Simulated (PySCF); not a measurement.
Consider C$_{4}$H$_{8}$O$_{3}$ (ethoxyacetic acid).

```xyz
15

C    -2.1770    0.7763   -0.5283
C    -1.0470   -0.1163   -0.0816
O    -0.0830   -0.1639   -1.1048
C     1.0407   -0.9085   -0.7996
C     2.0394   -0.2590    0.1430
O     2.9604   -0.8511    0.6389
O     1.8126    1.0423    0.3381
H    -2.9686    0.8098    0.2347
H    -1.8106    1.7988   -0.6999
H    -2.6119    0.4049   -1.4681
H    -1.4162   -1.1406    0.1326
H    -0.6001    0.2713    0.8541
H     0.8019   -1.9016   -0.3698
H     1.5879   -1.0958   -1.7386
H     2.5122    1.3490    0.9361
```

Geometry: PBE0-D3(BJ)/def2-SVP.

These are results of CAM-B3LYP/def2-SVPD, SCF density, gas phase in PySCF, not measurements.

**Predict the electron density and electron localisation function between the atoms.**

C–O (1.20 Å): ρ is about 3.4 e/Å³ halfway; the ELF peaks at about 0.85 between the atoms (a short, multiple covalent bond).
C–C (1.52 Å): ρ at the midpoint is about 1.8 e/Å³; the ELF peaks at about 1 between the atoms; localised, covalent bonding.
O–H (0.97 Å): ρ is about 3.7 e/Å³ halfway; the ELF climbs to about 1 towards the hydrogen, as it does in any bond to H; a covalent bond by its length.
C–O (1.34 Å): ρ at the midpoint is about 2.5 e/Å³; the ELF peaks at about 0.90 between the atoms: a shared but strongly polarised pair.

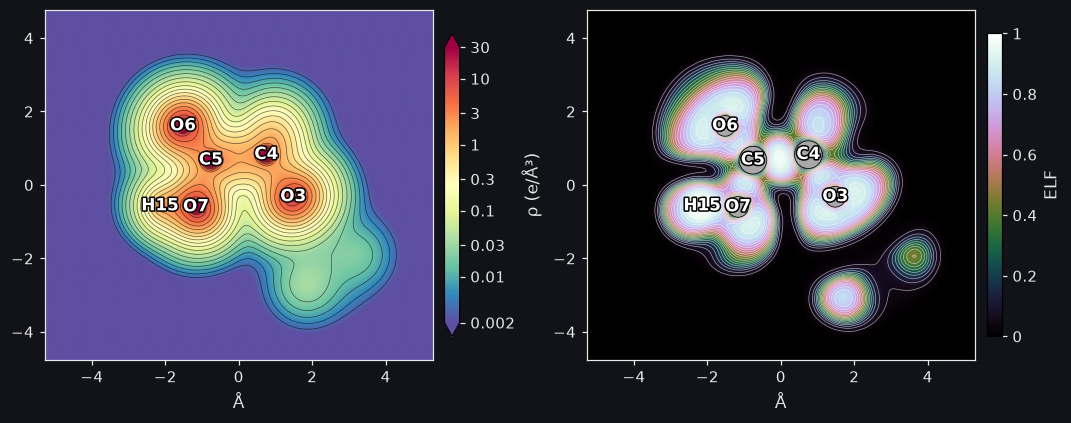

Computed electron density and electron localisation function on the plane of atoms O6, C5 and O7, in this order. Grey discs cover the atomic cores in the ELF map. 

Run time: the TDDFT CAM-B3LYP/def2-SVPD run behind this (15 atoms in its input) needed 2.1 min (wall time) on one thread (processor not recorded).
